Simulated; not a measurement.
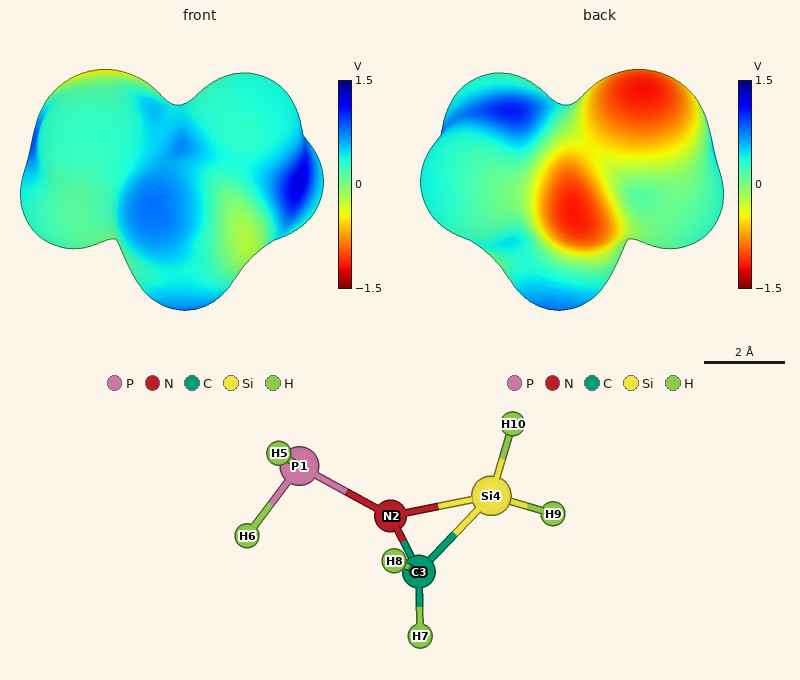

*CH6NPSi (SMILES PN1C[SiH2]1). The electrostatic potential painted on the density surface at 0.002 e/bohr³, seen from the front and from behind; the colour scale runs from red (negative) to blue (positive). The bare structure is drawn below in the same view.*

All numbers below come from an electronic-structure code, RKS PBE-D4/6-31G*.

Input file:

```
crystal:
  periodic: [false, false, false]
  atoms:
    - { symbol: P, position_ang: [0.2399, 1.7019, -0.6918] }
    - { symbol: "N", position_ang: [-0.2525, 0.1171, -0.6246] }
    - { symbol: C, position_ang: [-0.9937, -0.3853, 0.4719] }
    - { symbol: Si, position_ang: [1.0431, -0.9414, -0.6442] }
    - { symbol: H, position_ang: [0.5787, 1.9486, 0.627] }
    - { symbol: H, position_ang: [-1.0935, 2.3403, -0.5522] }
    - { symbol: H, position_ang: [-1.4641, -1.3226, 0.3403] }
    - { symbol: H, position_ang: [-0.4718, -0.3066, 1.4677] }
    - { symbol: H, position_ang: [0.5942, -2.3305, -0.9276] }
    - { symbol: H, position_ang: [1.9028, -0.8727, 0.5365] }
basis:
  gaussian: { orbitals: "6-31G*" }
hamiltonian:
  xc: pbe
  dispersion: d4
relax:
  f_tol: 0.015
  max_steps: 40
output:
  orbitals: {}
```

Launched as:

```sh
dft run input.yaml --threads 1 --pin off --max-ram 2048MiB --backend cpu --events-out ev --progress --plain --runs-dir out
```

The fields are those of the relaxed geometry.

Q: Where is the surface potential most negative and most positive?

A: The most negative region (about −1.2 V) lies over P1 and N2, the most positive (about +1.1 V) over Si4.

Timing: the PBE-D4/6-31G* relaxation behind this (10 atoms in its input) took 65 s (wall time) on one thread of Arm Neoverse V1, with a peak memory of 0.14 GiB. The host was shared with other jobs. The program was a development build.
